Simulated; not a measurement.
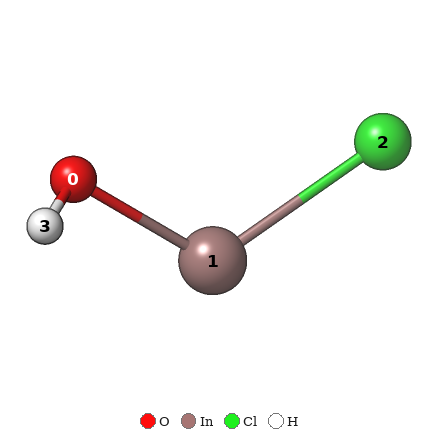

Source: calculation with the program.

Starting geometry of the run. Atoms are numbered from 0, in the order of the input.

Input file:

```yaml
crystal:
  periodic: [false, false, false]
  atoms:
    - {symbol: O, position_ang: [-0.978985, 0.722722, -0.669195]}
    - {symbol: In, position_ang: [0.911993, 0.640349, -0.024666]}
    - {symbol: Cl, position_ang: [1.712047, 2.524041, 1.164444]}
    - {symbol: H, position_ang: [-1.440293, -0.090717, -0.435499]}
basis:
  gaussian: {orbitals: def2-TZVP}
magnetization: {spin_polarized: true, initial_magnetization: 1}
hamiltonian: {xc: pbe0, dispersion: d4}
relax: {f_tol: 0.005, max_steps: 200, constraints: [{sites: [3, 0, 1, 2]}]}
```

Result:

```
Error: invalid value for `relax.constraints`: every degree of freedom is frozen — there is nothing to relax (a `cell:` block would make this a fixed-fractional-coordinate cell relaxation)
```

The input was rejected before any iteration.

Timing: the run behind this (4 atoms in its input) lasted 0.05 s of wall time on 4 threads (processor not recorded). The program was a development build.
